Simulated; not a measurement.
## Run report: AlGaAsN, single-point calculation

The run: single-point calculation of AlGaAsN (R3m, 4 atoms in the cell). Method and program: DFT PBE, scalar-relativistic, plane waves, PAW, no spin polarisation.

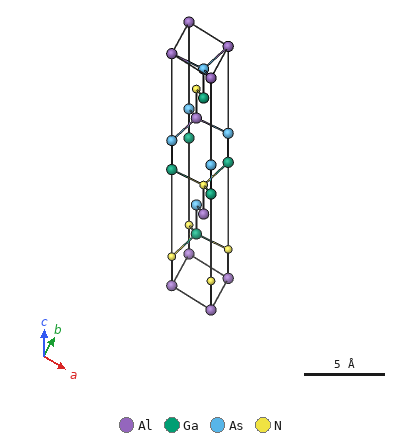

Figure 1. The input geometry (ball-and-stick view of the cell 3 times as large as that of the calculation, set on its symmetry axes, seen at an oblique angle). An atom can appear more than once, as a periodic image.

## Input file
```yaml
crystal:
  lattice:
    - [1.8277921516, 1.0552762908, 5.9653662342]
    - [-1.8277921516, 1.0552762908, 5.9653662342]
    - [0.0, -2.1105525815, 5.9653662342]
  atoms:
    - { symbol: Al, position: [0.00024112, 0.00024112, 0.00024112] }
    - { symbol: Ga, position: [0.49987105, 0.49987105, 0.49987105] }
    - { symbol: As, position: [0.37473107, 0.37473107, 0.37473107] }
    - { symbol: "N", position: [0.87515576, 0.87515576, 0.87515576] }
basis:
  ecutwfc: 420
kpoints:
  mp_grid: { grid: [6, 6, 6] }
hamiltonian:
  xc: pbe
scf:
  occupations: { method: gaussian, width: 0.1 }
output:
  forces: true
  stress: true
  eigenvalues: true
```

Hardware: 2 threads of Intel Xeon @ 2.90GHz (Ice Lake), 192 GiB of memory available, shared host.

Launched with:
```bash
dft run input.yaml --threads 2 --pin off --max-ram 7168MiB --backend cpu --events-out ev --progress --plain --runs-dir out
```

## Log
```
basis.fft_grid_basis auto: the FFT boxes are laid along the combinations [[1, 0, -1], [0, 1, -1], [0, 0, 1]] of the cell's own vectors, 3.656, 3.656 and 6.328 Å long. The dense box has 25×25×45 points. Along the cell's own vectors, as sized, it would have 45×45×45, 3.24 times as many. Of the 6 symmetry operations that the crystal satisfies within crystal.symmetry.tolerance (time reversal apart; of a slab, those that keep its plane) the dense box along the cell's own vectors carries 6, and the one as laid loses 4 of those. basis.fft_grid_basis: typed keeps the cell's own vectors: state it where this run's energies or levels are differenced outside the engine with another run's, or held beside a run that keeps those vectors.
Engine: dft, x86_64-unknown-linux-gnu
Pseudopotentials: kind: paw
Pseudopotential: Al, paw, valence charge 3, recommended cutoff 420 eV (normal), Al.paw
Pseudopotential: Ga, paw, valence charge 13, recommended cutoff 420 eV (normal), Ga.paw
Pseudopotential: As, paw, valence charge 15, recommended cutoff 420 eV (normal), As.paw
Pseudopotential: N, paw, valence charge 5, recommended cutoff 420 eV (normal), N.paw
Functional definition: PBE
  parameter kappa = 0.804
  parameter beta = 0.06672455060314922
  exchange = pbe_x(kappa = kappa, mu = beta*pi^2/3)
  correlation = pbe_c(beta = beta)
Crystal: 4 atoms, lattice volume = 69.037 Å³
Basis set: ecut = 420 eV, 1297 PW (Γ), FFT grids on a1−a3, a2−a3, a3, exchange–correlation on 50×50×90 points (8 copies of the dense FFT grid, shifted against one another)
Bands: 22, of which v1, the nominal top of the filled ones, is band 18 counted from 1 (17 counted from 0)
Symmetry: 6 space group operations
Space group: R3m (ITA 160), of the structure as read, at distance tolerance 4.1e-5 Å
k-points: 32 of 216 (time reversal used)
Non-local potential: Al, projectors of the file, l = 0: 2, l = 1: 2, l = 2: 1
Non-local potential: Ga, projectors of the file, l = 0: 2, l = 1: 2, l = 2: 3, l = 3: 1
Non-local potential: As, projectors of the file, l = 0: 2, l = 1: 2, l = 2: 3, l = 3: 1
Non-local potential: N, projectors of the file, l = 0: 2, l = 1: 2, l = 2: 1
PAW form: soft (Blöchl's): semilocal exchange-correlation on the pseudo side does not see the compensation charge
PAW one-centre angular grid: Al, 110 points (default); XC on 64 Gauss nodes
PAW one-centre angular grid: Ga, 590 points (default); XC on 64 Gauss nodes
PAW one-centre angular grid: As, 590 points (default); XC on 64 Gauss nodes
PAW one-centre angular grid: N, 110 points (default); XC on 64 Gauss nodes
Initial density: superposition of atomic densities (neutral atoms: chi_scale 0, normalization atom), corrected by the library's trained network
Initial wavefunctions: pseudopotential atomic-orbital guess
Functional: x = pbe(κ = 0.804, μ = 0.2195149727645171), c = pbe(β = 0.06672455060314922)
SCF iter   1: F=—  HF=-9560.216528 eV  |F-HF|=—  |Δ(HF+E_count)|=         —  Δρ=1.74e-3  dr2=1.36e-3  ethr=1.77e-3  ⟨swp⟩=5.8  Hψ=3507  notcnv=0
preconditioner: auto → Resta (q_TF=auto, 2.448 Å⁻¹)  ε∞=4.1  [insulator: Δε(μ)=0.188 eV  Ē_g=12.893 eV  σ=0.100 eV  W_gap=0.80  n_scr=22 (ndim 8)  ℏωp=22.8 eV  f_vac=0.006  D(μ)=0.07/eV (n_scr^D=0)  ε∞_Penn≈4.1]
SCF iter   2: F=—  HF=-9560.216226 eV  |F-HF|=—  |Δ(HF+E_count)|=   3.02e-4  Δρ=9.13e-4  dr2=3.32e-4  ethr=3.79e-6  ⟨swp⟩=2.1  Hψ=1342  notcnv=0
SCF iter   3: F=—  HF=-9560.216436 eV  |F-HF|=—  |Δ(HF+E_count)|=   2.10e-4  Δρ=2.37e-4  dr2=3.95e-5  ethr=9.23e-7  ⟨swp⟩=2.0  Hψ=1281  notcnv=0
SCF iter   4: F=—  HF=-9560.216404 eV  |F-HF|=—  |Δ(HF+E_count)|=   3.14e-5  Δρ=1.05e-4  dr2=9.21e-6  ethr=1.10e-7  ⟨swp⟩=2.0  Hψ=1275  notcnv=0
SCF iter   5: F=—  HF=-9560.216371 eV  |F-HF|=—  |Δ(HF+E_count)|=   3.32e-5  Δρ=3.33e-5  dr2=1.23e-6  ethr=2.56e-8  ⟨swp⟩=2.0  Hψ=1281  notcnv=0
SCF iter   6: F=—  HF=-9560.216372 eV  |F-HF|=—  |Δ(HF+E_count)|=   4.94e-7  Δρ=1.43e-5  dr2=1.33e-7  ethr=3.40e-9  ⟨swp⟩=2.0  Hψ=1281  notcnv=0
SCF iter   7: F=-9560.216372 eV  HF=-9560.216372 eV  |F-HF|=3.06e-8  |Δ(HF+E_count)|=   2.09e-8  Δρ=6.38e-6  dr2=2.29e-8  ethr=2.78e-10  ⟨swp⟩=4.4  Hψ=2538  notcnv=0
SCF 1 converged in 7 iterations: F = -9560.216372 eV  dr2 = 2.29e-8
  greatest PAW one-centre occupation: 0.999 electrons in one spin orbital (limit 2), on the As atom at site 2 (counted from 0), in its partial waves of l = 2
SCF converged after 7 iterations
Free energy (F): -9560.216372 eV
Harris-Foulkes:  -9560.216372 eV  (|F-HF|=3.06e-8)
Internal energy: -9560.216033 eV  (E = F + TS)
E sigma→0 (E₀):  -9560.216202 eV
Entropy (-TS):   -0.000338 eV (-0.085 meV/atom)
Fermi energy:    7.377898 eV
--- Per-component energies (eV) ---
  E_band       = -305.587149
  E_kinetic    = 370.105821
  E_local      = -4361.572478  (includes V_loc(G=0)·N_el)
  E_nonlocal   = -187.614632
  E_hartree    = 2160.339351
  E_xc         = -247.762510
  E_vxc        = -242.079709  (∫ρ·V_xc dr)
  E_paw        = -4420.438605  (= ΣΔE_a)
  E_vpaw       = -205.110910  (= ΣTr[D̂ρ^β])
  E_aug_tail   = 0.000070  (compensation charges beyond the density's cutoff)
  E_ewald      = -2873.273051
  E_smearing   = -0.000338  (= −TS)
  E_closure    = -0.000000  (closes the sum)
  Σ components = -9560.216372   (vs F -9560.216372, Δ=0.00e0)
--- Forces (eV/Å), atoms counted from 1 ---
  atom   1  Al     0.00000000    -0.00000000    -4.55079572
  atom   2  Ga     0.00000000     0.00000000     4.11678705
  atom   3  As     0.00000000    -0.00000000    -0.18656316
  atom   4  N     -0.00000000     0.00000000     0.62056682
  max |Σ_I F_I| component: 5.02e-6 eV/Å
--- Stress (GPa, compression-positive) ---
        6.292002       0.000000       0.000000
        0.000000       6.292002      -0.000000
        0.000000      -0.000000       2.197398
  P = ⅓ Tr σ = 4.9271 GPa (49.271 kbar)
--- Band table (eV; the first three rows and the last of 32) ---
  k-point 0: bands = ["-27.2827", "-27.2560", "-27.2560", "-27.2232", "-27.2232", "-7.0483", "-6.7637", "-6.7637", "-6.7186", "-6.7186", "-6.1875", "-4.4639", "1.1105", "6.4732", "6.4732", "7.1913", "7.2646", "7.2646", "7.4555", "11.3633", "12.6732", "12.6732"]
  k-point 1: bands = ["-27.2821", "-27.2564", "-27.2559", "-27.2233", "-27.2221", "-7.0305", "-6.8275", "-6.7630", "-6.7304", "-6.7074", "-5.8671", "-4.2879", "1.3915", "4.8977", "5.3661", "6.1665", "6.8121", "6.8863", "9.0726", "11.5387", "12.7777", "13.7766"]
  k-point 2: bands = ["-27.2809", "-27.2573", "-27.2559", "-27.2234", "-27.2199", "-7.0050", "-6.9046", "-6.7644", "-6.7432", "-6.6816", "-5.1360", "-3.8978", "1.8010", "2.8003", "3.9686", "5.6281", "5.9802", "6.1678", "10.1832", "10.7662", "11.8701", "13.5692"]
  k-point 31: bands = ["-27.2827", "-27.2560", "-27.2560", "-27.2232", "-27.2232", "-7.0628", "-6.7637", "-6.7637", "-6.7185", "-6.7185", "-5.7056", "-5.2095", "2.4125", "4.6843", "6.7572", "6.7572", "6.8858", "6.8858", "9.3432", "11.2117", "12.7338", "12.8274"]
```

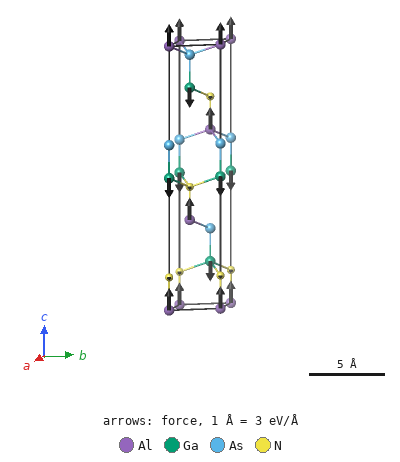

Figure 2. Forces on the atoms as black arrows (ball-and-stick view of the cell 3 times as large as that of the calculation, set on its symmetry axes, seen slightly off an axis); the smallest are left out. The largest act on Al1 (4.55 eV/Å); Ga2 (4.12 eV/Å). Atoms are counted from 1 in the order of the input and aren't labelled in the picture. The geometry is not a stationary point of this energy.

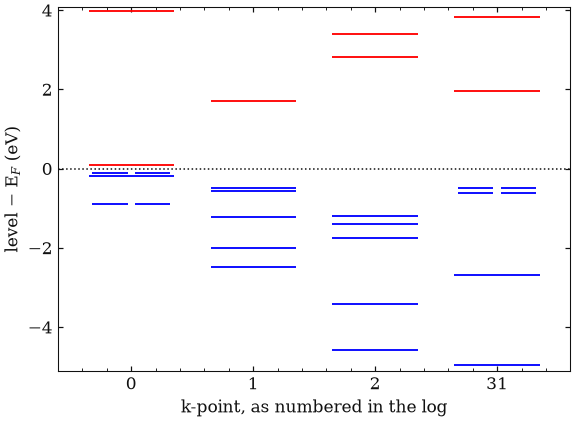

Figure 3. Kohn–Sham levels near the Fermi level (dotted) at the few k-points that the log prints; levels within 0.02 eV of each other stand side by side. Among these points the highest filled and lowest empty levels are 0.19 eV apart, which is the gap on the mesh.

## Results in brief

- outcome: converged
- space group (tolerance 0.01 Å): R3m (160)
- electrons treated: 36
- free energy: −9560.2164 eV
- Fermi energy: 7.378 eV
- gap on the k-point mesh: 0.19 eV
- pressure: 4.93 GPa
- largest force (length of the vector): 4.551 eV/Å
- wall time: 2.4 s (CPU time 4.4 s)
- peak memory: 0.45 GiB
